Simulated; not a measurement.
## Single-point calculation of Sn3O

- system: Sn3O (8 atoms in the cell)
- method: DFT PBEsol, scalar-relativistic, plane waves, PAW

The run did not end well. It belongs to a series of runs on one base structure; here: states by energy: transport at constant relaxation time.

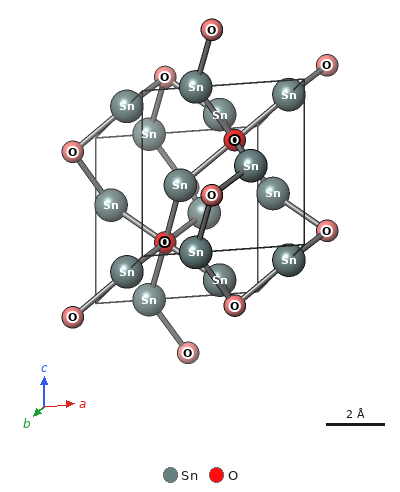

The input geometry (ball-and-stick view of the cell of the calculation, seen at an oblique angle; neighbours outside the cell are drawn fainter). Near neighbours in the crystal (not all of them lie inside the picture): Sn has 2 O at 2.45 Å; O has 6 Sn at 2.45 Å.

## Input
```yaml
crystal:
  lattice:
    - [5.7746734555, 0.0, 0.0]
    - [-2.8873367277, 5.001013911, 0.0]
    - [0.0, 0.0, 5.9979437994]
  atoms:
    - { symbol: Sn, position: [0.3298385516, 0.0, 0.0] }
    - { symbol: Sn, position: [0.3298385516, 0.3298385516, 0.5] }
    - { symbol: Sn, position: [0.0, 0.3298385516, 0.0] }
    - { symbol: Sn, position: [0.6701614484, 0.0, 0.5] }
    - { symbol: Sn, position: [0.6701614484, 0.6701614484, 0.0] }
    - { symbol: Sn, position: [0.0, 0.6701614484, 0.5] }
    - { symbol: O, position: [0.3333333333, 0.6666666667, 0.25] }
    - { symbol: O, position: [0.6666666667, 0.3333333333, 0.75] }
basis:
  ecutwfc: 420
kpoints:
  mp_grid: { grid: [6, 6, 6] }
hamiltonian:
  xc: pbesol
scf:
  occupations: { method: fermi_dirac, width: 0.15 }
output:
  eigenvalues: true
  states_by_energy: {}
checkpoint:
  read: start.run
  write: ck
  compress: false
  write_wavefunctions: false
  write_every: 100000
```

Run on 2 threads of Intel Xeon (Granite Rapids), 32 GiB of memory available, shared host.

Launch command:
```bash
dft run input.yaml --threads 2 --pin off --max-ram 6144MiB --backend cpu --events-out ev --progress --plain --runs-dir out
```

## Log
```
Warning: checkpoint.read: basis.xc_grid differs: saved 2, current 1 (points along each axis for each point of the dense box; where the key is left out runs that use forces, runs that use the stress, dielectric runs by a finite field, finite-displacement phonons, runs of phonons.displacement_patterns under a GGA or a meta-GGA, phonons by method: dfpt, dielectric runs by the response, runs on support functions, runs on PAW files under a meta-GGA or a hybrid on one, runs at kind: all_electron or under a hybrid on a GGA, runs under a text's formulas of a gradient, and runs on PAW files that evaluate rPW86 or Becke's exchange or LYP's correlation can take a finer level, which can go by the root key accuracy; a number is taken as typed: the saved number, typed, holds this deck to the state's level, where the deck is accepted there); the SCF iterates at this deck's level from the saved density; a trajectory continued from that state goes on on another energy surface; basis.xc_grid: 2, typed and accepted, keeps it on the saved one
band count auto-derived: 59 (N_el = 96.0; filled up to band 48; 58 by the electrons, moments and atoms)
Engine: dft, x86_64-unknown-linux-gnu
Pseudopotentials: kind: paw
Pseudopotential: Sn, paw, valence charge 14, recommended cutoff 420 eV (normal), Sn.paw
Pseudopotential: O, paw, valence charge 6, recommended cutoff 420 eV (normal), O.paw
Functional definition: PBEsol
  exchange = pbesol_x
  correlation = pbesol_c
Crystal: 8 atoms, lattice volume = 173.216 Å³
Basis set: ecut = 420 eV, 3417 PW (Γ)
Bands: 59, of which v1, the nominal top of the filled ones, is band 48 counted from 1 (47 counted from 0)
Symmetry: 12 space group operations
Space group: P6322 (ITA 182), of the structure as read, at distance tolerance 5.6e-5 Å
k-points: 28 of 216 (time reversal used)
Non-local potential: Sn, projectors of the file, l = 0: 2, l = 1: 2, l = 2: 2, l = 3: 2
Non-local potential: O, projectors of the file, l = 0: 2, l = 1: 2, l = 2: 1
PAW form: soft (Blöchl's): semilocal exchange-correlation on the pseudo side does not see the compensation charge
PAW frozen core: Sn, regenerated for the run's functional, and the local potential with it (the file was generated under x = pbe(κ = 0.804, μ = 0.2195149727645171), c = pbe(β = 0.06672455060314922))
PAW frozen core: O, regenerated for the run's functional, and the local potential with it (the file was generated under x = pbe(κ = 0.804, μ = 0.2195149727645171), c = pbe(β = 0.06672455060314922))
PAW one-centre angular grid: Sn, 590 points (default); XC on 64 Gauss nodes
PAW one-centre angular grid: O, 110 points (default); XC on 64 Gauss nodes
Initial density: read from a saved state, or passed on in memory by an earlier SCF of this step, an earlier step, the calling program or the single point that the run made first
Initial wavefunctions: pseudopotential atomic-orbital guess
Functional: x = pbesol(κ = 0.804, μ = 0.12345679012345678), c = pbesol(β = 0.046)
iter 1 solved again at ethr=1.49e-7 eV; its pass at ethr=3.10e-3 eV (dr2=1.43e-4 eV) is discarded
SCF iter   1: F=—  HF=-36817.616635 eV  |F-HF|=—  |Δ(HF+E_count)|=         —  Δρ=8.93e-7  dr2=1.82e-9  ethr=1.49e-7  ⟨swp⟩=3.2  Hψ=10922  notcnv=0
eigensolver tolerance schedule: the retry pair's looser diagonalisation over-reported the residual by 78602.31 of it (diagonalisation noise at an unbounded share of the residual, at the tolerance the schedule requests for it); recorded, not acted on — ethr = c·dr2/N_el stays at c = 1.0e-1
preconditioner: auto → Kerker (q_TF=auto, 2.473 Å⁻¹)  [metal: Δε(μ)=0.026 eV  Ē_g=18.474 eV  σ=0.150 eV  W_gap=0.04  n_scr=52 (ndim 8)  ℏωp=27.6 eV  f_vac=0.000  D(μ)=4.14/eV (n_scr^D=20)]
SCF iter   2: F=—  HF=-36817.616651 eV  |F-HF|=—  |Δ(HF+E_count)|=   1.59e-5  Δρ=5.64e-7  dr2=5.71e-10  ethr=1.90e-12  ⟨swp⟩=3.8  Hψ=4531  notcnv=0
iter 3 did not close the SCF: its close was put off for the readings that it lacked (scf_convergence_deferred on its scf_iter line)
SCF iter   3: F=-36817.616651 eV  HF=-36817.616651 eV  |F-HF|=2.33e-10  |Δ(HF+E_count)|=  4.37e-11  Δρ=3.49e-7  dr2=2.38e-10  ethr=1.00e-12  ⟨swp⟩=1.0  Hψ=1652  notcnv=0
iter 4 did not close the SCF: its close was put off for the readings that it lacked (scf_convergence_deferred on its scf_iter line)
SCF iter   4: F=-36817.616651 eV  HF=-36817.616651 eV  |F-HF|=5.82e-11  |Δ(HF+E_count)|=  4.37e-11  Δρ=1.51e-7  dr2=5.16e-11  ethr=1.00e-12  ⟨swp⟩=1.0  Hψ=1652  notcnv=0
iter 5 did not close the SCF: its close was put off for the readings that it lacked (scf_convergence_deferred on its scf_iter line)
SCF iter   5: F=-36817.616651 eV  HF=-36817.616651 eV  |F-HF|=2.91e-11  |Δ(HF+E_count)|=    0.00e0  Δρ=8.79e-8  dr2=1.78e-11  ethr=1.00e-12  ⟨swp⟩=1.0  Hψ=1652  notcnv=0
iter 6 did not close the SCF: its close was put off for the readings that it lacked (scf_convergence_deferred on its scf_iter line)
SCF iter   6: F=-36817.616651 eV  HF=-36817.616651 eV  |F-HF|=1.46e-11  |Δ(HF+E_count)|=    0.00e0  Δρ=6.29e-8  dr2=9.25e-12  ethr=1.00e-12  ⟨swp⟩=1.0  Hψ=1652  notcnv=0
SCF iter   7: F=-36817.616651 eV  HF=-36817.616651 eV  |F-HF|=7.28e-12  |Δ(HF+E_count)|=  7.28e-12  Δρ=4.64e-8  dr2=4.95e-12  ethr=1.00e-12  ⟨swp⟩=1.2  Hψ=3532  notcnv=0
SCF 1 converged in 7 iterations: F = -36817.616651 eV  dr2 = 4.95e-12
  greatest PAW one-centre occupation: 0.993 electrons in one spin orbital (limit 2), on the Sn atom at site 4 (counted from 0), in its partial waves of l = 2
```

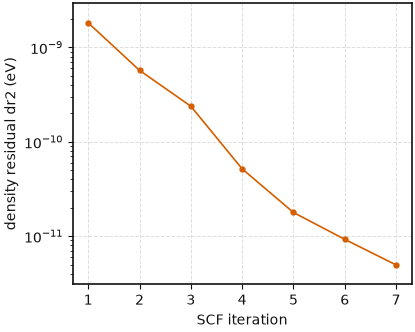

Convergence of the self-consistent field: density residual dr2 against the SCF iteration. The run ended after 7 iterations.

```
NSCF: frozen V_eff on 8 k-points
```

## What the run reported

- outcome: stopped at the time limit
- space group (tolerance 0.01 Å): P6₃22 (182)
- wall time: 24 min (CPU time 46 min)
- peak memory: 1.7 GiB

## What went wrong

The run was cut off by its time limit, so the output is incomplete. Results for this metal are sensitive to the k-point mesh.
